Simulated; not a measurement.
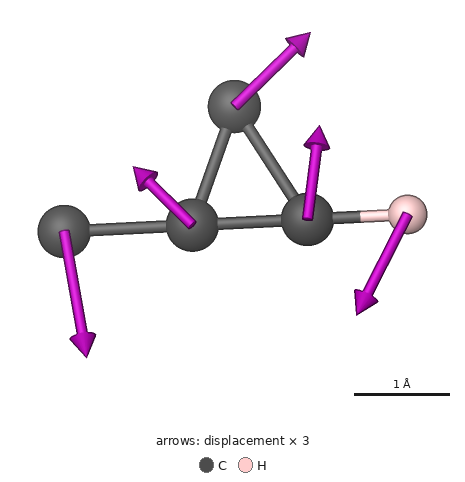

A relaxation of C4H (charge −1). The starting structure is drawn; purple arrows show the displacements, magnified 3 times. The two geometries are superimposed by the best rigid fit.

The picture is a ball-and-stick view, seen at a tilt.



Theory: RKS PBE-D4/def2-SVPD.

Input
```yaml
crystal:
  periodic: [false, false, false]
  atoms:
    - {symbol: C, position_ang: [-0.841347, 0.910403, 0.668715]}
    - {symbol: C, position_ang: [0.285169, -1.018771, 0.695850]}
    - {symbol: C, position_ang: [-0.021011, 0.074911, -0.050918]}
    - {symbol: C, position_ang: [-0.296048, 1.056115, -0.721039]}
    - {symbol: H, position_ang: [-0.534634, 1.910177, -1.304938]}
basis:
  gaussian: {orbitals: def2-SVPD}
total_charge: -1
hamiltonian: {xc: pbe, dispersion: d4}
relax: {f_tol: 0.03, max_steps: 250}
```

Command:
```bash
dft run in.yaml --threads 2 --pin off --events-out ev --progress --plain --max-ram 4352MiB
```

Question: Describe the change and its energy.

Answer: The atom that moves furthest after the best rigid fit is C2 (0.48 Å). By element the largest moves are C 0.48 Å, H 0.41 Å. Some distances before and after: C3–C4 1.220 → 1.481 Å, C1–C3 1.374 → 1.629 Å, C1–C4 1.500 → 1.320 Å, C2–C3 1.359 → 1.287 Å. Among the angles between lasting bonds that change: C1–C3–C2 109.6° → 158.7°, C3–C4–H5 179.9° → 134.5°, C1–C4–H5 120.4° → 154.6°. Over 11 accepted moves (12 points after the start) the energy falls by 285.2 kJ/mol. Largest force component: 15 eV/Å at the start, 0.0037 eV/Å at the end. The line search rejected the trial step at point 4 of the run, counted from 0. The run took 12 s on 2 threads of Arm Neoverse V2, with other jobs on the host.
